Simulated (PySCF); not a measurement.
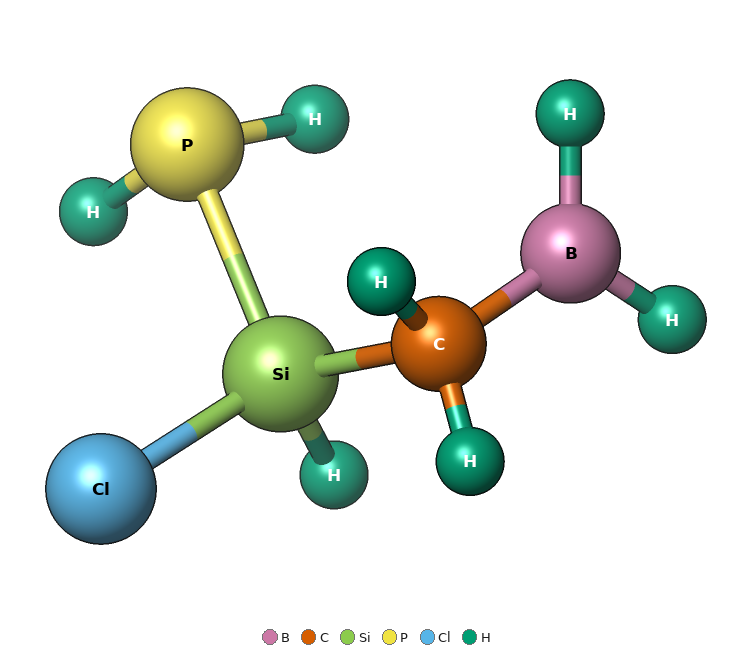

A ball-and-stick model of a molecule.

The computed structure is the end point of a PBE0-D3(BJ)/def2-SVP optimisation. No frequency run is at hand to confirm it as a minimum.

Description:

It has 12 atoms: 1 carbon, 7 hydrogen, 1 boron, 1 chlorine, 1 phosphorus and 1 silicon (CH₇BClPSi). As SMILES it reads `BC[Si@H](P)Cl`. It has no ring. Among its groups: Si–H bond, B–H bond. The point group is C1. Coordination: 1 B trigonal planar; 1 C tetrahedral; 1 Si tetrahedral; 1 P trigonal pyramidal.

Cost: the PBE0-D3(BJ)/def2-SVP geometry optimisation behind this (12 atoms in its input) took 58 s of wall time on one thread of Arm Neoverse V1, with a peak memory of 0.52 GiB. The host was shared with other jobs.
